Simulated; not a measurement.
This input was run:

```
crystal:
  lattice:
    - [4.7235785903, 0.0, 0.0]
    - [-2.3617892952, 4.090739056, 0.0]
    - [0.0, 0.0, 2.4223903856]
  atoms:
    - { symbol: Mn, position: [0.0, 0.0, 0.5], spin: -3.04 }
    - { symbol: Ni, position: [0.5, 0.5, 0.0], spin: -0.61 }
    - { symbol: Ni, position: [0.5, 0.0, 0.0], spin: -0.61 }
    - { symbol: Ni, position: [0.0, 0.5, 0.0], spin: -0.61 }
basis:
  ecutwfc: 420
kpoints:
  mp_grid: { grid: [12, 12, 18] }
  band_path:
    path:
      - [[0.0, 0.0, 0.0], [0.5, 0.0, 0.0], [0.33333333, 0.33333333, 0.0], [0.0, 0.0, 0.0], [0.0, 0.0, 0.5], [0.5, 0.0, 0.5], [0.33333333, 0.33333333, 0.5], [0.0, 0.0, 0.5]]
      - [[0.5, 0.0, 0.5], [0.5, 0.0, 0.0]]
      - [[0.33333333, 0.33333333, 0.5], [0.33333333, 0.33333333, 0.0]]
    npoints: 14
hamiltonian:
  xc: pbe
scf:
  occupations: { method: gaussian, width: 0.1 }
  n_extra_bands: 10
output:
  forces: true
  stress: true
  eigenvalues: true
  populations: true
  dos: { projected: true, de: 0.02, nscf_kmesh: { grid: [15, 15, 22] } }
  bader: true
  write_density: true
  write_potential: true
  elf: true
  volumetric_format: npy
magnetization:
  spin_polarized: true
checkpoint:
  read: start.run
  write: ck
  compress: false
  write_wavefunctions: false
  write_every: 100000
```

Command:
```bash
dft run input.yaml --threads 4 --pin off --max-ram 8192MiB --backend cpu --events-out ev --progress --plain --runs-dir out
```

What will the band structure and density of states look like? The path is Γ–M–K–Γ–A–L–H–A|L–M|H–K.

A metal: bands cross the Fermi level along this path. Bands cross the Fermi level on every line of the path. The density of states at the Fermi level isn't well fixed here: it changes fast, and within 0.3 eV it runs from 2.6 to 12 per eV and cell. The two spin channels differ: the cell has a net moment of 4.4 μB, with spin down in the majority.

The structure is an invented one, so it need not be a known or stable phase.

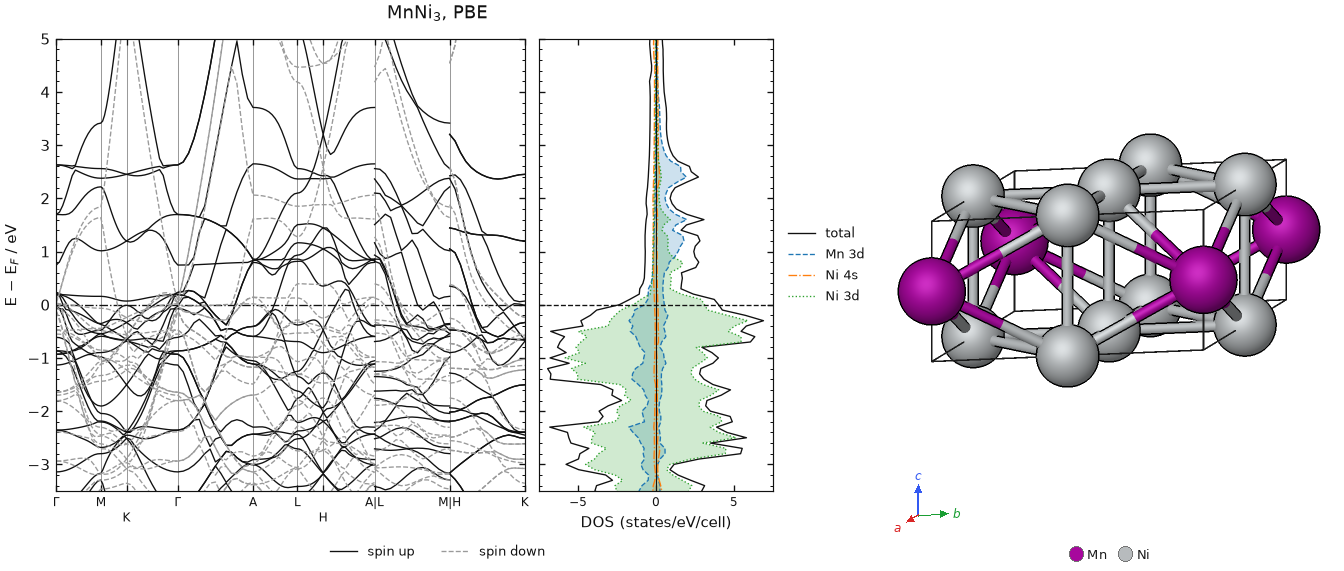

Band structure and density of states, beside the structure. Energies are counted from the Fermi level. The partial curves are projected on Löwdin-orthogonalised atomic shells. Spin-down states are drawn negative.

The run behind this (4 atoms in its input, 2 SCF iterations) took 40 s on 4 threads of Arm Neoverse V1, with a peak memory of 0.86 GiB. The host was shared, and the program was a development build.
